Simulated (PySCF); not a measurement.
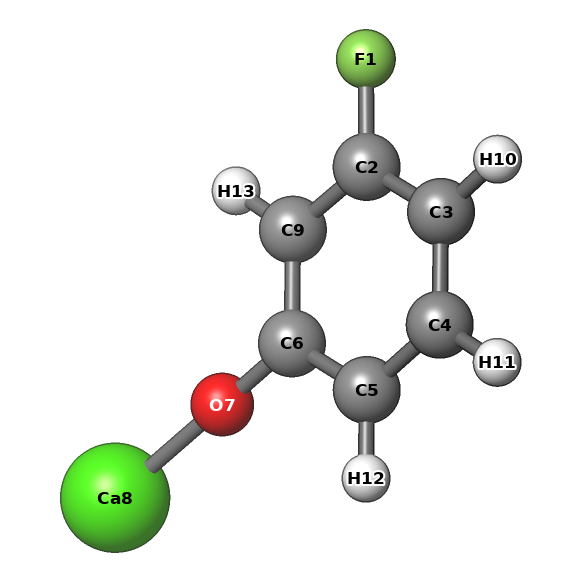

State: neutral, doublet. Computed geometry: PBE0-D3(BJ)/def2-SVP optimisation. No frequency run is at hand to confirm it as a minimum. Level of theory: UKS B3LYP, IGLO-III on C F O, def2-TZVP-core on Ca, pcH-1 on H, non-relativistic (PySCF 2.14.0). Fermi-contact and spin-dipolar terms alone, no spin-orbit part.

Which nucleus has the largest dipolar (anisotropic) hyperfine coupling?

43Ca at Ca8: principal values −9.7, 4.9, 4.9 MHz.

List the isotropic and dipolar parts for the most strongly coupled nuclei, one of each equivalent set.

```csv
atom,isotope,a_iso (MHz),dipolar part (MHz)
Ca8,43Ca,−444.8,"−9.7, 4.9, 4.9"
O7,17O,−27.2,"−1.8, 0.8, 1.0"
H12,1H,0.5,"−0.7, −0.5, 1.2"
H13,1H,0.5,"−0.6, −0.5, 1.2"
C6,13C,0.3,"−0.3, −0.2, 0.5"
H11,1H,0.0,"−0.2, −0.2, 0.4"
C5,13C,0.5,"−0.2, −0.1, 0.3"
C9,13C,0.5,"−0.2, −0.1, 0.3"
```

Time and hardware: the PySCF run behind this (13 atoms in its input) took 3.8 min of wall time on one thread of Arm Neoverse V1, with a peak memory of 1.7 GiB. The host was shared with other jobs.
